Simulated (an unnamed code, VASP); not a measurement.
**Ti (Ti(0001)) in two plane-wave programs**

Wanted: the spread between two codes on one cell, functional and k mesh.

Program: the unnamed code. Level of theory: plane waves, with VASP 6.6.1 beside it; single point at PBE. Results are calculated unless marked as measured.

In doubt: too few empty bands were carried, so the values of those runs are not to be relied on.

**1. The starting structure**

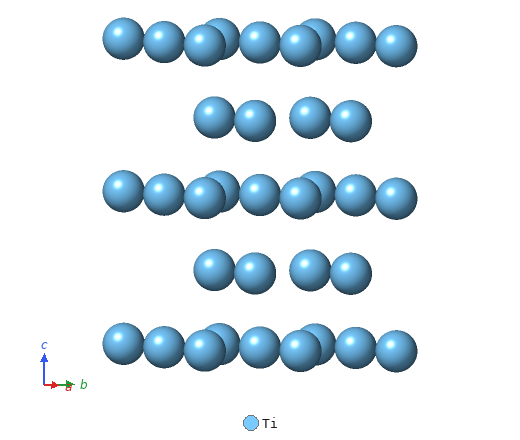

The cell as given, from the side, with the c axis up (titanium blue). 2×2×1 cells are drawn. Some periodic images of atoms are drawn too.

The cell holds 5 atoms: 5 Ti. Cell: a = 2.950 Å, b = 2.950 Å, c = 27.369 Å, α = 90.0°, β = 90.0°, γ = 60.0°. Vacuum lies along c.

**2. The unnamed code: single point, PBE**

The unnamed code runs on its default PAW (the set named soft_2) files.

A single point gives forces, pressure and levels at one fixed geometry, so differences don't come from the geometry; what else differs is listed under the comparison.

input.yaml

```yaml
crystal:
  lattice:
    - [2.95, 0.0, 0.0]
    - [1.475, 2.5547749412, 0.0]
    - [0.0, 0.0, 27.3692]
  atoms:
    - { symbol: Ti, position: [0.0, 0.0, 0.3288367946] }
    - { symbol: Ti, position: [0.6666666667, 0.6666666667, 0.4144183973] }
    - { symbol: Ti, position: [0.0, 0.0, 0.5] }
    - { symbol: Ti, position: [0.6666666667, 0.6666666667, 0.5855816027] }
    - { symbol: Ti, position: [0.0, 0.0, 0.6711632054] }
hamiltonian:
  xc: pbe
  pseudopotentials: { kind: paw }
kpoints:
  mp_grid: { grid: [18, 18, 1] }
scf:
  occupations: { method: fermi_dirac, width: 0.1 }
  n_extra_bands: 5
efield:
  axis: 3
  dipole_correction: true
  ramp_width: 0.04
output:
  forces: true
  eigenvalues: true
```

Launch:

```bash
$ dft run input.yaml --threads 2 --pin off --max-ram 4608MiB --backend cpu --events-out ev --progress --plain --runs-dir out
```

Numbers of over 12 decimals in the logs are rounded to 6 here.

The log of the run:

```text
scf.n_extra_bands = 5 over 30 filled bands (N_el = 60.0): the run solves 35 bands
Engine: dft, aarch64-unknown-linux-gnu
Pseudopotentials: kind: paw
Pseudopotential: Ti, paw, valence charge 12, recommended cutoff 420 eV (normal), Ti.paw
Functional definition: PBE
  parameter kappa = 0.804
  parameter beta = 0.066725
  exchange = pbe_x(kappa = kappa, mu = beta*pi^2/3)
  correlation = pbe_c(beta = beta)
Crystal: 5 atoms, lattice volume = 206.270 Å³
Basis set: ecut = 420 eV, 3943 PW (Γ), exchange–correlation on 40×40×384 points (8 copies of the dense FFT grid, shifted against one another)
Bands: 35, of which v1, the nominal top of the filled ones, is band 30 counted from 1 (29 counted from 0)
Symmetry: 6 space group operations
k-points: 37 of 324 (time reversal used)
Non-local potential: Ti, projectors of the file, l = 0: 3, l = 1: 2, l = 2: 3, l = 3: 1
PAW form: soft (Blöchl's): semilocal exchange-correlation on the pseudo side does not see the compensation charge
PAW one-centre angular grid: Ti, 590 points (default); XC on 64 Gauss nodes
Initial density: superposition of atomic densities (neutral atoms: chi_scale 0, normalization atom), corrected by the library's trained network
Initial wavefunctions: pseudopotential atomic-orbital guess
Functional: x = pbe(κ = 0.804, μ = 0.219515), c = pbe(β = 0.066725)
SCF iter   1: F=—  HF=-12496.534336 eV  |F-HF|=—  |Δ(HF+E_count)|=         —  Δρ=9.41e-3  dr2=1.89e0  ethr=1.77e-3  p=0.000 e·Å  D=1.12e-13 V/Å  ΔV_dip=-0.00 eV  dr2_dipole=1.06e-7  V_vac-E_F(+/−)=4.11/4.11 eV  ⟨swp⟩=8.8  Hψ=6178  notcnv=0
efield: sawtooth ramp at fractional position 0.9800 (placed from the atoms, in the widest stretch of the axis that holds none; the zero of the levels goes with the place), width 0.0400; the density the first Hamiltonian is built on has a dipole p = 0.000 e·Å; the dipole correction subtracts the counter field D = 1.12e-13 V/Å, which shifts the + side's vacuum level by -0.00 eV against the − side's; the planar-averaged density in the ramp window peaks in size at 2.2e-5 e/Å³
preconditioner: auto → LDOS  [metal: Δε(μ)=0.002 eV  Ē_g=2.027 eV  σ=0.100 eV  W_gap=0.00  n_scr=18 (ndim 8)  ℏωp=11.6 eV  f_vac=0.508  D(μ)=9.66/eV (n_scr^D=102)  β→1.0]
SCF iter   2: F=—  HF=-12496.505446 eV  |F-HF|=—  |Δ(HF+E_count)|=   2.89e-2  Δρ=2.47e-3  dr2=2.03e-2  ethr=1.77e-3  p=0.000 e·Å  D=2.59e-6 V/Å  ΔV_dip=-0.00 eV  dr2_dipole=9.21e-8  V_vac-E_F(+/−)=4.36/4.36 eV  ⟨swp⟩=1.0  Hψ=1592  notcnv=0
SCF iter   3: F=—  HF=-12496.504659 eV  |F-HF|=—  |Δ(HF+E_count)|=   7.87e-4  Δρ=8.19e-4  dr2=4.50e-3  ethr=3.38e-5  p=-0.000 e·Å  D=-2.90e-6 V/Å  ΔV_dip=0.00 eV  dr2_dipole=1.17e-8  V_vac-E_F(+/−)=4.38/4.38 eV  ⟨swp⟩=2.7  Hψ=2474  notcnv=0
SCF iter   4: F=—  HF=-12496.504448 eV  |F-HF|=—  |Δ(HF+E_count)|=   2.11e-4  Δρ=1.69e-4  dr2=7.22e-5  ethr=7.50e-6  p=-0.000 e·Å  D=-1.57e-6 V/Å  ΔV_dip=0.00 eV  dr2_dipole=2.81e-9  V_vac-E_F(+/−)=4.40/4.40 eV  ⟨swp⟩=1.8  Hψ=1518  notcnv=0
SCF iter   5: F=—  HF=-12496.504593 eV  |F-HF|=—  |Δ(HF+E_count)|=   1.45e-4  Δρ=1.07e-4  dr2=3.43e-5  ethr=1.20e-7  p=-0.000 e·Å  D=-8.15e-7 V/Å  ΔV_dip=0.00 eV  dr2_dipole=7.21e-10  V_vac-E_F(+/−)=4.41/4.41 eV  ⟨swp⟩=3.6  Hψ=2977  notcnv=0
SCF iter   6: F=—  HF=-12496.504595 eV  |F-HF|=—  |Δ(HF+E_count)|=   2.06e-6  Δρ=3.32e-5  dr2=6.06e-6  ethr=5.71e-8  p=-0.000 e·Å  D=-4.07e-7 V/Å  ΔV_dip=0.00 eV  dr2_dipole=4.86e-11  V_vac-E_F(+/−)=4.41/4.41 eV  ⟨swp⟩=2.6  Hψ=2389  notcnv=0
SCF iter   7: F=—  HF=-12496.504597 eV  |F-HF|=—  |Δ(HF+E_count)|=   1.33e-6  Δρ=7.84e-6  dr2=2.74e-7  ethr=1.01e-8  p=-0.000 e·Å  D=-2.34e-7 V/Å  ΔV_dip=0.00 eV  dr2_dipole=7.25e-12  V_vac-E_F(+/−)=4.41/4.41 eV  ⟨swp⟩=2.1  Hψ=1594  notcnv=0
SCF iter   8: F=-12496.504597 eV  HF=-12496.504597 eV  |F-HF|=1.91e-8  |Δ(HF+E_count)|=   2.60e-7  Δρ=3.19e-6  dr2=2.49e-8  ethr=1.67e-10  p=-0.000 e·Å  D=-1.20e-7 V/Å  ΔV_dip=0.00 eV  dr2_dipole=9.41e-12  V_vac-E_F(+/−)=4.42/4.42 eV  ⟨swp⟩=7.0  Hψ=5377  notcnv=0
WARN: the bands leave out some 2.699e-3 electrons a cell, over the threshold 1e-3 (by scf.eigensolver.empty_state_threshold): the first level above them, at 3.5312 eV, would hold 7.899e-2 of 2 at k-index 36, k = (0.3333, -0.3333, 0.0000) — raise scf.n_extra_bands (try 40 bands in all)
SCF 1 converged in 8 iterations: F = -12496.504597 eV  dr2 = 2.49e-8
  greatest PAW one-centre occupation: 0.999 electrons in one spin orbital (limit 2), on the Ti atom at site 2 (counted from 0), in its partial waves of l = 0
SCF converged after 8 iterations
Free energy (F): -12496.504597 eV
Harris-Foulkes:  -12496.504597 eV  (|F-HF|=1.91e-8)
Internal energy: -12496.195433 eV  (E = F + TS)
E sigma→0 (E₀):  -12496.350015 eV
Entropy (-TS):   -0.309164 eV (-61.833 meV/atom)
Fermi energy:    3.212068 eV
Dipole field:    D = -0.000004 V/Å  (p = -0.000005 e·Å, saw-weighted, corrected)
Work function:   Φ+ = 4.4156 eV   Φ− = 4.4155 eV
Levels:          The Fermi level and band energies are counted from a zero that moves with the ramp; work functions are not
--- Per-component energies (eV) ---
  E_band       = -1395.734856
  E_kinetic    = 1356.256326
  E_local      = -69976.732625  (includes V_loc(G=0)·N_el)
  E_nonlocal   = 42.295256
  E_hartree    = 34320.997174
  E_xc         = -483.796337
  E_vxc        = -604.877065  (∫ρ·V_xc dr)
  E_paw        = -5238.083800  (= ΣΔE_a)
  E_vpaw       = -854.679450  (= ΣTr[D̂ρ^β])
  E_aug_tail   = 0.000600  (compensation charges beyond the density's cutoff)
  E_efield     = 0.000000  (sawtooth field / dipole correction)
  E_vefield    = 0.000000  (∫n·V_field dr)
  E_ewald      = 27482.867972
  E_smearing   = -0.309164  (= −TS)
  E_closure    = -0.000000  (closes the sum)
  Σ components = -12496.504597   (vs F -12496.504597, Δ=0.00e0)
--- Forces (eV/Å), atoms counted from 1 ---
  atom   1  Ti    -0.00000000    -0.00000000     0.55459722
  atom   2  Ti     0.00000000     0.00000000    -0.55689088
  atom   3  Ti     0.00000000    -0.00000000    -0.00000162
  atom   4  Ti    -0.00000000     0.00000000     0.55689572
  atom   5  Ti     0.00000000    -0.00000000    -0.55459928
  max |Σ_I F_I| component: 1.16e-6 eV/Å
--- Band table (eV; the first three rows and the last of 37) ---
  k-point 0: bands = [... 26 lower, 3.1691, 3.4630, 3.6243, 3.8180, 3.9081, 3.9081, 3.9351, 3.9351, ... 1 higher]
  k-point 1: bands = [... 26 lower, 3.1782, 3.3647, 3.5934, 3.7061, 3.8245, 3.8558, 3.9174, 3.9576, ... 1 higher]
  k-point 2: bands = [... 26 lower, 3.1264, 3.1958, 3.3810, 3.5949, 3.6191, 3.7225, 3.8190, 4.0969, ... 1 higher]
  k-point 36: bands = [... 26 lower, 2.0864, 2.4856, 2.5853, 3.0285, 3.2160, 3.2941, 3.3168, 3.3241, ... 1 higher]
```

Wall time 26 s (2 threads of Arm Neoverse N1, shared host); peak memory 0.51 GiB.

**3. VASP: single point, PBE**

The same cell, functional, mesh and smearing now go to VASP, with its own data sets and cutoff.

Lines of VASP's logs that name or quote its potential files are left out.

INCAR

```
SYSTEM = Ti
PREC = Normal
ENCUT = 300
EDIFF = 1E-06
NELM = 120
ISMEAR = -1
SIGMA = 0.1
LREAL = .FALSE.
ALGO = Fast
GGA = PE
NBANDS = 25
LASPH = .TRUE.
LORBIT = 11
LWAVE = .FALSE.
LCHARG = .TRUE.
IDIPOL = 3
LDIPOL = .TRUE.
DIPOL = 0.5 0.5 0.5
LVHAR = .TRUE.
LVACPOTAV = .TRUE.
LELF = .TRUE.
NEDOS = 1500
```

POSCAR

```
Ti
1.0
    2.9500000000      0.0000000000      0.0000000000
    1.4750000000      2.5547749412      0.0000000000
    0.0000000000      0.0000000000     27.3692000000
Ti
5
Direct
    0.0000000000      0.0000000000      0.3288367946
    0.6666666667      0.6666666667      0.4144183973
    0.0000000000      0.0000000000      0.5000000000
    0.6666666667      0.6666666667      0.5855816027
    0.0000000000      0.0000000000      0.6711632054
```

KPOINTS

```
Automatic mesh
0
Gamma
18 18 1
0 0 0
```

Potentials, in the order of the species: Ti (PBE family, release 64).

Launch:

```bash
$ mpirun -np 2 vasp_std
```

The log of the run:

```text
[banner, memory and clock lines left out]
running    2 mpi-ranks, on    1 nodes
 distrk:  each k-point on    2 cores,    1 groups
 distr:  one band on    1 cores,    2 groups

 POSCAR found type information on POSCAR Ti
 POSCAR found :  1 types and       5 ions
 LDA part: xc-table for (Slater+PW92), standard interpolation
|                                                                             |
|           W    W    AA    RRRRR   N    N  II  N    N   GGGG   !!!           |
|           W    W   A  A   R    R  NN   N  II  NN   N  G    G  !!!           |
|           W    W  A    A  R    R  N N  N  II  N N  N  G       !!!           |
|           W WW W  AAAAAA  RRRRR   N  N N  II  N  N N  G  GGG   !            |
|           WW  WW  A    A  R   R   N   NN  II  N   NN  G    G                |
|           W    W  A    A  R    R  N    N  II  N    N   GGGG   !!!           |
|                                                                             |
|     The number of bands has been changed from the values supplied in        |
|     The orbitals not found in the WAVECAR file will be initialized with     |
|     random numbers, which is usually adequate. For correlated               |
|     calculations, however, you should redo the groundstate calculation.     |
|     I found NBANDS = 25. Now, NBANDS = 26.                                  |
|                                                                             |

 POSCAR, INCAR and KPOINTS ok, starting setup
 FFT: planning ... GRIDC
 FFT: planning ... GRID_SOFT
 FFT: planning ... GRID
 WAVECAR not read
 entering main loop
       N       E                     dE             d eps       ncg     rms          rms(c)
DAV:   1     0.573136434176E+02    0.57314E+02   -0.45750E+03  1924   0.384E+02
DAV:   2    -0.388732714735E+02   -0.96187E+02   -0.87361E+02  1988   0.112E+02
DAV:   3    -0.441095120286E+02   -0.52362E+01   -0.49218E+01  2578   0.295E+01
DAV:   4    -0.442605242256E+02   -0.15101E+00   -0.14867E+00  2350   0.532E+00
DAV:   5    -0.442637464339E+02   -0.32222E-02   -0.32165E-02  2754   0.666E-01    0.235E+01
RMM:   6    -0.844966326493E+02   -0.40233E+02   -0.49834E+01  2966   0.342E+01    0.351E+01
RMM:   7    -0.496995142994E+02    0.34797E+02   -0.20616E+01  2115   0.185E+01    0.192E+01
RMM:   8    -0.410520691600E+02    0.86474E+01   -0.35849E+00  2140   0.880E+00    0.125E+01
RMM:   9    -0.381060679520E+02    0.29460E+01   -0.12232E+00  2156   0.553E+00    0.759E+00
RMM:  10    -0.380176655893E+02    0.88402E-01   -0.18698E-01  2562   0.122E+00    0.724E+00
RMM:  11    -0.378029436638E+02    0.21472E+00   -0.77677E-02  2397   0.127E+00    0.633E+00
RMM:  12    -0.371431256609E+02    0.65982E+00   -0.94283E-01  2980   0.471E+00    0.276E+00
RMM:  13    -0.370031907675E+02    0.13993E+00   -0.20461E-01  2457   0.220E+00    0.135E+00
RMM:  14    -0.369663904725E+02    0.36800E-01   -0.15301E-01  2212   0.172E+00    0.434E-01
[...]
RMM:  22    -0.369669661052E+02   -0.40771E-04   -0.24947E-05  2288   0.220E-02    0.176E-02
RMM:  23    -0.369669678665E+02   -0.17613E-05   -0.24735E-05  2164   0.282E-02    0.550E-03
RMM:  24    -0.369669794083E+02   -0.11542E-04   -0.39994E-06  2053   0.744E-03    0.390E-03
RMM:  25    -0.369669852716E+02   -0.58633E-05   -0.15237E-06  1701   0.365E-03    0.253E-03
RMM:  26    -0.369669892255E+02   -0.39539E-05   -0.55862E-07  1438   0.189E-03    0.105E-03
RMM:  27    -0.369669938445E+02   -0.46191E-05   -0.34431E-07  1353   0.204E-03    0.352E-04
RMM:  28    -0.369669978093E+02   -0.39648E-05   -0.29850E-07  1337   0.131E-03    0.114E-03
RMM:  29    -0.369669986585E+02   -0.84924E-06   -0.13455E-07  1243   0.179E-03
|                                                                             |
|           W    W    AA    RRRRR   N    N  II  N    N   GGGG   !!!           |
|           W    W   A  A   R    R  NN   N  II  NN   N  G    G  !!!           |
|           W    W  A    A  R    R  N N  N  II  N N  N  G       !!!           |
|           W WW W  AAAAAA  RRRRR   N  N N  II  N  N N  G  GGG   !            |
|           WW  WW  A    A  R   R   N   NN  II  N   NN  G    G                |
|           W    W  A    A  R    R  N    N  II  N    N   GGGG   !!!           |
|                                                                             |
|     Did not find any points to average over, which means that no vacuum     |
|     field-free region was found. Please increase the size of  your cell     |
|     in the dimension of the dipole correction to obtain accurate            |
|     workfunction values.                                                    |
|                                                                             |

   1 F= -.36966999E+02 E0= -.36807731E+02  d E =-.318536E+00
```

Hardware: 2 MPI ranks of Intel Xeon Platinum 8488C (Sapphire Rapids), shared host.

OUTCAR, selected parts (step 3):

```text
ion  position               nearest neighbor table
   1  0.000  0.000  0.329-   2 2.90   2 2.90   2 2.90
   2  0.667  0.667  0.414-   1 2.90   3 2.90   1 2.90   3 2.90   1 2.90   3 2.90
   3  0.000  0.000  0.500-   2 2.90   4 2.90   2 2.90   4 2.90   2 2.90   4 2.90
   4  0.667  0.667  0.586-   5 2.90   3 2.90   5 2.90   3 2.90   5 2.90   3 2.90
   5  0.000  0.000  0.671-   4 2.90   4 2.90   4 2.90

  LATTYP: Found a hexagonal cell.
 ALAT       =     2.9500000000
 C/A-ratio  =     9.2776949152

 Subroutine GETGRP returns: Found 12 space group operations
 (whereof 12 operations were pure point group operations)

The static configuration has the point symmetry D_3h.

 Found     37 irreducible k-points:

   k-points           NKPTS =     37   k-points in BZ     NKDIM =     37   number of bands    NBANDS=     26

   dimension x,y,z NGX =    12 NGY =   12 NGZ =  120
   dimension x,y,z NGXF=    24 NGYF=   24 NGZF=  240

   ENCUT  =  300.0 eV  22.05 Ry    4.70 a.u.   4.17  4.17 38.65*2*pi/ulx,y,z

   NELECT =      20.0000    total number of electrons

 k-points in reciprocal lattice and weights: Automatic mesh
   0.00000000  0.00000000  0.00000000       0.003
   0.05555556  0.00000000  0.00000000       0.019
   0.11111111  0.00000000  0.00000000       0.019
   0.16666667  0.00000000  0.00000000       0.019
   0.22222222  0.00000000  0.00000000       0.019
   0.27777778  0.00000000  0.00000000       0.019
   0.33333333  0.00000000  0.00000000       0.019
   0.38888889  0.00000000  0.00000000       0.019
   0.44444444  0.00000000  0.00000000       0.019
[...]
-0.38888889  0.27777778  0.00000000       0.037
  -0.33333333  0.33333333  0.00000000       0.006

 dipolmoment           0.000000      0.000000     -0.000000 electrons x Angstroem

 average (electrostatic) potential at core
       1 -31.0142       2 -30.8113       3 -30.7869       4 -30.8113       5 -31.0142

 E-fermi :  -1.1313

 k-point     1 :       0.0000    0.0000    0.0000
  band No.  band energies     occupation
    ...
      3      -5.2638      2.00000
      4      -4.3401      2.00000
      5      -3.7991      2.00000
      6      -1.2548      1.54932
      7      -1.1781      1.22982
      8      -0.8659      0.13156
      9      -0.7340      0.03694
     10      -0.5143      0.00417
     11      -0.4609      0.00245
     12      -0.4609      0.00245
    ...

 k-point     2 :       0.0556    0.0000    0.0000
  band No.  band energies     occupation
    ...
      3      -5.1855      2.00000
      4      -4.2632      2.00000
      5      -3.7269      2.00000
      6      -1.2820      1.63739
      7      -1.1695      1.18901
      8      -0.9648      0.31833
      9      -0.7588      0.04710
     10      -0.6339      0.01374
     11      -0.5401      0.00540
     12      -0.5092      0.00397
    ...

 k-point     3 :       0.1111    0.0000    0.0000
  band No.  band energies     occupation
    ...
      4      -4.0417      2.00000
      5      -3.5209      2.00000
      6      -1.3940      1.86516
      7      -1.2093      1.37161
      8      -1.1464      1.07566
      9      -0.9493      0.27896
     10      -0.7616      0.04840
     11      -0.7420      0.03997
     12      -0.6366      0.01411
     13      -0.5440      0.00561
    ...

  Total       -3.1858140     -3.1858140     -3.3800027      0.0000000      0.0000000     -0.0000000
  in kB      -24.7453857    -24.7453857    -26.2537212      0.0000000      0.0000000     -0.0000000
  external PRESSURE =     -25.2481642 kB  Pullay stress =       0.0000000 kB

  energy-cutoff  :      300.00
  volume of cell :      206.27
      direct lattice vectors                 reciprocal lattice vectors
     2.950000000  0.000000000  0.000000000     0.338983051 -0.195711956  0.000000000
     1.475000000  2.554774941  0.000000000     0.000000000  0.391423911  0.000000000
     0.000000000  0.000000000 27.369200000     0.000000000  0.000000000  0.036537422

 POSITION                                       TOTAL-FORCE (eV/Angst)
 -----------------------------------------------------------------------------------
      0.00000      0.00000      9.00000        -0.000000     -0.000000      0.640403
      2.95000      1.70318     11.34230         0.000000      0.000000     -0.564245
      0.00000      0.00000     13.68460        -0.000000     -0.000000      0.000000
      2.95000      1.70318     16.02690         0.000000      0.000000      0.564245
      0.00000      0.00000     18.36920        -0.000000     -0.000000     -0.640403
 -----------------------------------------------------------------------------------
    total drift:                                0.000001      0.000000     -0.000000

  FREE ENERGIE OF THE ION-ELECTRON SYSTEM (eV)
  ---------------------------------------------------
  free  energy   TOTEN  =       -36.9669986585 eV

  energy  without entropy=      -36.6484624105  energy(sigma->0) =      -36.80773053

 vacuum level on the upper side and lower side of the slab         3.260         3.260

 total charge
# of ion       s       p       d       tot
------------------------------------------
    1        0.527   0.421   2.298   3.246
    2        0.535   0.580   2.339   3.454
    3        0.540   0.577   2.349   3.466
    4        0.535   0.580   2.339   3.454
    5        0.527   0.421   2.298   3.246
--------------------------------------------------
tot          2.663   2.580  11.625  16.867

[... 3 further parts left out ...]
```

**4. Comparison**

Known differences besides the PAW data sets themselves: the data sets hold 60 valence electrons in the unnamed code (default PAW (the set named soft_2) files) and 20 in VASP; the cutoff is 420 eV in the unnamed code and 300 eV in VASP (PREC = Normal). Total energies have different zeros and are not compared.

The two programs side by side:

```tsv
quantity	unnamed code	VASP	difference
work function, lower of the two faces (eV)	4.42	4.39	+0.02
work function, higher of the two faces (eV)	4.42	4.39	+0.02
```

Forces (eV/Å; atoms numbered as in POSCAR):

```tsv
atom	unnamed code x, y, z	VASP x, y, z
Ti1	0.000, 0.000, 0.555	0.000, 0.000, 0.640
Ti2	0.000, 0.000, -0.557	0.000, 0.000, -0.564
Ti3	0.000, 0.000, 0.000	0.000, 0.000, 0.000
Ti4	0.000, 0.000, 0.557	0.000, 0.000, 0.564
Ti5	0.000, 0.000, -0.555	0.000, 0.000, -0.640
```

The forces differ by 31 meV/Å r.m.s., which is 10.1 % of the r.m.s. force of 0.31 eV/Å (both taken over all components).

**5. What moves the difference**

The difference is large enough to ask for its cause, so further runs change the set-up of one program at a time, as the table lists.

```tsv
run	r.m.s. force difference (% of the r.m.s. force)
as above	10
The unnamed code's larger PAW set (cutoff 910 eV)	10
```

The further unnamed-code run took 1.7 min on 2 threads of Arm Neoverse N1, shared host.

**6. Summary of results**

```
r.m.s. force difference (single point, PBE) : 10 % of the r.m.s. force
```

What this shows: The r.m.s. force difference is 10 % of the r.m.s. force (single point, PBE), beyond the 3 % picked in this series as the mark of a large difference. For single point, PBE: no further run halves the r.m.s. force difference; only the unnamed code's side was varied. 1 further run on this material is not shown. Differences of this kind measure data sets and numerical settings, not the functional's error against experiment.

[Lines on the potential files, build, host, timing and source positions are cut from VASP's logs without a mark.]

[Logs are printed without paths, hosts, clocks, repeated set-up lines and the standing remarks that a program may print on its own settings, such as how far it seeks lower states.]

[Hosts, paths, dates, database ids (printed as entryN), source tags and the programs' standing remarks are cut or masked in the printed files.]
